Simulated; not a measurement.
# A defect in a wire: (3,3) C nanotube, Au placed on top of one C, part 5 of 5

Aim: how much does this defect scatter, and at which energies?

DFT PBE, plane waves, PAW; relaxation of a wire's period (the session's first sound run).

So far. Step 5 (The open system): The conductance is 1.25 G₀, with 2 channels a spin open in the lead. The lead's Hamiltonian steps by 16.4 meV, which the program lets pass, though it counts in the error estimate. The largest term of the program's error estimate is 5 %, from the steps of its leads' Hamiltonians or their offsets. Step 6 (Landauer integrals): The thermopower is -11.5 μV/K. The Lorenz ratio is 1.00, where the Wiedemann-Franz law gives 1.

**7. Bands of the perfect wire**

This step: DFT PBE, plane waves, PAW; channels and complex bands of a perfect wire; changed: crystal.atoms[11].position = [0.43079524, 0.33125598, 0.0], scf.max_iter = 80.

System of this step: (3,3) C nanotube. The cell holds 12 atoms: 12 C. Its edges and angles: a = 10.868 Å, b = 10.806 Å, c = 2.466 Å, α = 90.0°, β = 90.0°, γ = 90.0°. Vacuum lies along a and b. The structure's axis is c.

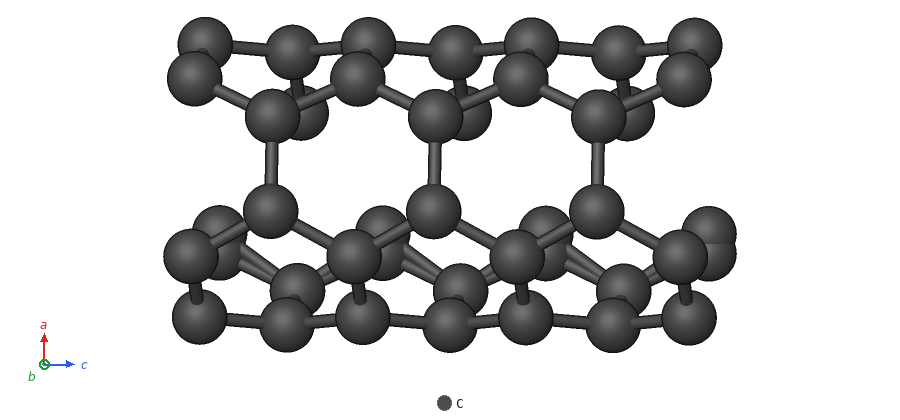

The cell of this step (carbon dark grey). 1×1×3 cells are drawn. Some periodic images of atoms are drawn too.

The input of the run on the perfect lead is made doubtful on purpose.

File input.yaml:

```yaml
crystal:
  lattice:
    - [10.868, 0.0, 0.0]
    - [0.0, 10.806, 0.0]
    - [0.0, 0.0, 2.4664819415]
  atoms:
    - { symbol: C, position: [0.648270349, 0.62532147, 0.0] }
    - { symbol: C, position: [0.693514287, 0.500080886, 0.0] }
    - { symbol: C, position: [0.306485713, 0.499919114, 0.5] }
    - { symbol: C, position: [0.351729651, 0.37467853, 0.5] }
    - { symbol: C, position: [0.466301161, 0.691757203, 0.5] }
    - { symbol: C, position: [0.596808737, 0.668744024, 0.5] }
    - { symbol: C, position: [0.596793604, 0.331410617, 0.5] }
    - { symbol: C, position: [0.681870799, 0.433551834, 0.5] }
    - { symbol: C, position: [0.318129201, 0.566448166, 0.0] }
    - { symbol: C, position: [0.403206396, 0.668589383, 0.0] }
    - { symbol: C, position: [0.403191263, 0.331255976, 0.0] }
    - { symbol: C, position: [0.43079524, 0.33125598, 0.0] }
kpoints:
  mp_grid: { grid: [1, 1, 33] }
scf:
  occupations: { method: fermi_dirac, width: 0.05 }
  max_iter: 80
hamiltonian:
  xc: pbe
output:
  transmission:
    e_range: [-1.26, 1.26]
    de: 0.035
    kmesh: [1, 1]
    reduced_basis: true
    leads: [[0, 0]]
basis:
  ecutwfc: "350 eV"
```

Started as:

```
> dft run input.yaml --threads 4 --pin off --max-ram 16384MiB --backend cpu --events-out ev --progress --plain --runs-dir out
```

Numbers of over 12 decimals in the logs are rounded to 6 here.

Log:

```text
Warning: basis.ecutwfc = 350 eV is below the records' recommended 420 eV, and the density's cutoff is lower with it unless basis.ecutrho_ratio is high enough to keep the records' density cutoff: compare with a run at a higher cutoff
Engine: dft, aarch64-unknown-linux-gnu
Pseudopotentials: kind: paw
Pseudopotential: C, paw, valence charge 4, recommended cutoff 420 eV (normal), C.paw
Functional definition: PBE
  parameter kappa = 0.804
  parameter beta = 0.066725
  exchange = pbe_x(kappa = kappa, mu = beta*pi^2/3)
  correlation = pbe_c(beta = beta)
Crystal: 12 atoms, lattice volume = 289.663 Å³
Basis set: ecut = 350 eV, 4291 PW (Γ)
Bands: 36, of which v1, the nominal top of the filled ones, is band 24 counted from 1 (23 counted from 0)
Symmetry: 2 space group operations
Space group: Pm (ITA 6), of the structure as read, at distance tolerance 6.6e-5 Å
k-points: 17 of 33
Non-local potential: C, projectors of the file, l = 0: 2, l = 1: 2, l = 2: 1
PAW form: soft (Blöchl's): semilocal exchange-correlation on the pseudo side does not see the compensation charge
PAW one-centre angular grid: C, 110 points (default); XC on 64 Gauss nodes
Initial density: superposition of atomic densities (neutral atoms: chi_scale 0, normalization atom), corrected by the library's trained network
Initial wavefunctions: pseudopotential atomic-orbital guess
Functional: x = pbe(κ = 0.804, μ = 0.219515), c = pbe(β = 0.066725)
SCF iter   1: F=—  HF=-6589.728063 eV  |F-HF|=—  |Δ(HF+E_count)|=         —  Δρ=1.04e0  dr2=1.12e4  ethr=1.77e-3  ⟨swp⟩=45.9  Hψ=16792  notcnv=0  defer=64
preconditioner: auto → LDOS  [metal: Δε(μ)=0.084 eV  Ē_g=12.718 eV  σ=0.050 eV  W_gap=0.40  n_scr=36 (ndim 8)  ℏωp=8.9 eV  f_vac=0.478  D(μ)=3.62/eV (n_scr^D=20)  β→1.0]
SCF iter   2: F=—  HF=-12923.653140 eV  |F-HF|=—  |Δ(HF+E_count)|=    6.33e3  Δρ=1.21e0  dr2=2.29e4  ethr=1.77e-3  ⟨swp⟩=28.1  Hψ=19197  notcnv=0  defer=159
SCF iter   3: F=—  HF=-5440.455312 eV  |F-HF|=—  |Δ(HF+E_count)|=    7.48e3  Δρ=7.86e-1  dr2=1.12e4  ethr=1.77e-3  ⟨swp⟩=21.6  Hψ=10113  notcnv=0  defer=192
SCF iter   4: F=—  HF=-4503.766180 eV  |F-HF|=—  |Δ(HF+E_count)|=    9.37e2  Δρ=6.60e-1  dr2=7.93e3  ethr=1.77e-3  ⟨swp⟩=24.9  Hψ=15858  notcnv=0  defer=161
SCF iter   5: F=—  HF=-2988.286739 eV  |F-HF|=—  |Δ(HF+E_count)|=    1.52e3  Δρ=4.08e-1  dr2=2.09e3  ethr=1.77e-3  ⟨swp⟩=17.9  Hψ=7763  notcnv=0  defer=89
SCF iter   6: F=—  HF=-2740.533073 eV  |F-HF|=—  |Δ(HF+E_count)|=    2.48e2  Δρ=2.34e-1  dr2=9.32e2  ethr=1.77e-3  ⟨swp⟩=19.8  Hψ=8529  notcnv=0  defer=112
SCF iter   7: F=—  HF=-3210.386217 eV  |F-HF|=—  |Δ(HF+E_count)|=    4.70e2  Δρ=4.39e-1  dr2=3.69e3  ethr=1.77e-3  ⟨swp⟩=21.8  Hψ=10653  notcnv=0  defer=85  recentre
SCF iter   8: F=—  HF=-2749.620072 eV  |F-HF|=—  |Δ(HF+E_count)|=    4.61e2  Δρ=2.71e-1  dr2=1.44e3  ethr=1.77e-3  ⟨swp⟩=19.4  Hψ=9415  notcnv=0  defer=58
SCF iter   9: F=—  HF=-2658.824390 eV  |F-HF|=—  |Δ(HF+E_count)|=    9.08e1  Δρ=1.67e-1  dr2=3.92e2  ethr=1.77e-3  ⟨swp⟩=11.2  Hψ=3706  notcnv=0  defer=82
SCF iter  10: F=—  HF=-2656.602296 eV  |F-HF|=—  |Δ(HF+E_count)|=    2.22e0  Δρ=1.43e-1  dr2=3.38e2  ethr=1.77e-3  ⟨swp⟩=12.8  Hψ=3795  notcnv=0  defer=85
[...]
SCF iter  19: F=—  HF=-2622.366178 eV  |F-HF|=—  |Δ(HF+E_count)|=   6.88e-5  Δρ=1.89e-4  dr2=1.11e-4  ethr=1.70e-6  ⟨swp⟩=2.6  Hψ=1016  notcnv=0  defer=65
SCF iter  20: F=—  HF=-2622.366190 eV  |F-HF|=—  |Δ(HF+E_count)|=   1.28e-5  Δρ=6.06e-5  dr2=1.98e-5  ethr=2.31e-7  ⟨swp⟩=2.0  Hψ=915  notcnv=0  defer=65
SCF iter  21: F=—  HF=-2622.366275 eV  |F-HF|=—  |Δ(HF+E_count)|=   8.43e-5  Δρ=2.19e-5  dr2=2.77e-6  ethr=4.13e-8  ⟨swp⟩=2.6  Hψ=998  notcnv=0  defer=65
SCF iter  22: F=—  HF=-2622.366275 eV  |F-HF|=—  |Δ(HF+E_count)|=   2.63e-7  Δρ=8.58e-6  dr2=4.42e-7  ethr=5.77e-9  ⟨swp⟩=2.4  Hψ=884  notcnv=0  defer=65
SCF iter  23: F=-2622.366275 eV  HF=-2622.366275 eV  |F-HF|=1.89e-10  |Δ(HF+E_count)|=   6.27e-9  Δρ=3.08e-6  dr2=3.87e-8  ethr=2.08e-10  ⟨swp⟩=19.2  Hψ=4467  notcnv=0
SCF 1 converged in 23 iterations: F = -2622.366275 eV  dr2 = 3.87e-8
[...]
```

The job ended after 10 min (4 threads of Arm Neoverse V1, shared host; peak memory 5.8 GiB).

The run was cut off at the time limit after its SCF cycle had converged; no result of it is taken.

The fault put into the input: atoms that overlap (crystal.atoms[11].position = [0.43079524, 0.33125598, 0.0]).

**8. Outcome**

```yaml
conductance_of_the_perfect_wire: 1.99 G₀
conductance_au_placed_on_top_of_one_c: 1.25 G₀
thermopower_au_placed_on_top_of_one_c: -11.5 μV/K
```

**Reading.** Summed over the computed window, 80 % of the lead's open channels pass the defect; the conductance at 300 K is 1.25 G₀. With Au placed on top of one C, 63 % of the conductance of that run's own lead (1.98 G₀) is left. Transport is coherent and elastic here: the atoms are frozen, so scattering by vibrations plays no part. Adsorbates are named by the site where they were placed; the distances after each relaxation show where they ended. Spin-orbit coupling is left out, which matters for the bands of heavy atoms. A cutoff under the files' recommended one was taken to save time; its effect on T(E) was not tested here. A cell with an odd number of electrons ran without spin; a level of the scatterer near the Fermi level could split if spin were allowed. The program marked the mesh across the current as unconverged: one point across may be too few, as where atoms come near their images or a face has no vacuum.

[Logs are printed without paths, hosts, clocks, repeated set-up lines and the standing remarks that a program may print on its own settings, such as how far it seeks lower states.]

[Hosts, paths, dates, database ids (printed as entryN), source tags and the programs' standing remarks are cut or masked in the printed files.]
